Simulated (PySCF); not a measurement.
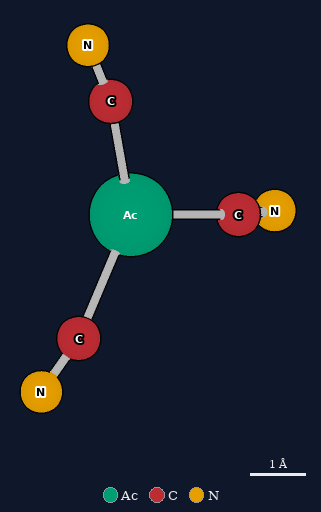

This is the input geometry for a relaxation of AcC3N3. A ball-and-stick model, seen from a free direction.

The start is a saddle point found before, displaced along its imaginary mode.

Computed with PySCF 2.14.0, RKS PBE, Ac Stuttgart RSC 1997 with ECP60, C def2-SVP, N def2-SVP; non-relativistic Hamiltonian with scalar-relativistic core potentials; density fitting.

Input file:
```
mol = gto.M(atom='''
Ac     0.00000     0.00000     0.04892
C      2.55662     0.00000    -0.25000
N      3.73776     0.00001    -0.05016
C     -1.27831     2.21409    -0.25000
N     -1.86888     3.23699    -0.05016
C     -1.27831    -2.21410    -0.25000
N     -1.86887    -3.23700    -0.05016''',
    basis={'Ac': 'Stuttgart RSC 1997', 'C': 'def2-SVP', 'N': 'def2-SVP'},
    ecp={'Ac': 'Stuttgart RSC 1997'},
    charge=0, spin=0)
mf = dft.RKS(mol, xc='PBE')
mf.grids.atom_grid = (50, 194)  # f atoms: at least (60, 302), unpruned
mf = mf.density_fit()  # Ac AutoAux, C def2-universal-JKFIT, N def2-universal-JKFIT
mf.conv_tol = 1e-08; mf.max_cycle = 55
mf.kernel(dm0)
# quasi-Newton relaxation in Cartesian coordinates to a largest gradient under 0.00045 Eh/bohr, steps kept in the point group
```

Command:
```bash
OMP_NUM_THREADS=4 python run.py
```

Q: Predict the outcome.

A: The energy falls by 0.111 eV in 14 geometry steps. The largest force component goes from 1.7 to 0.02 eV/Å. The forces were under the threshold at step 12 (counted from 0), but the run went on from there. The atom that moves furthest after the best rigid fit is Ac1 (0.57 Å). By element the largest moves are Ac 0.57 Å, N 0.31 Å, C 0.17 Å. Among the contacts that change: Ac1–C2 2.574 → 2.537 Å, C2–N3 1.198 → 1.181 Å. Among the angles between lasting bonds that change: C2–Ac1–C4 118.7° → 110.8°, Ac1–C4–N5 163.7° → 169.2°. The run took 2 min on 4 threads of Arm Neoverse V1, with other jobs on the host, peak memory 1.8 GiB.

The structure at the end:

```xyz
7

Ac    0.0000    0.0000    0.6189
C     2.4109    0.0000   -0.1696
N     3.5822    0.0000   -0.3205
C    -1.2055    2.0879   -0.1696
N    -1.7911    3.1023   -0.3205
C    -1.2054   -2.0879   -0.1696
N    -1.7911   -3.1023   -0.3205
```

After the run, drawn alike:

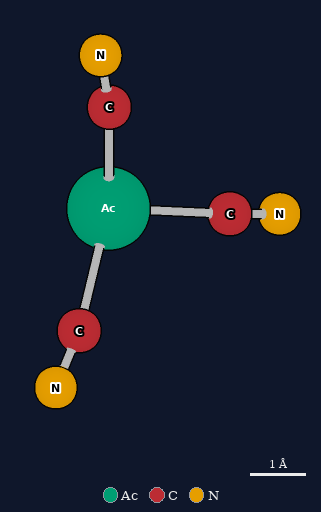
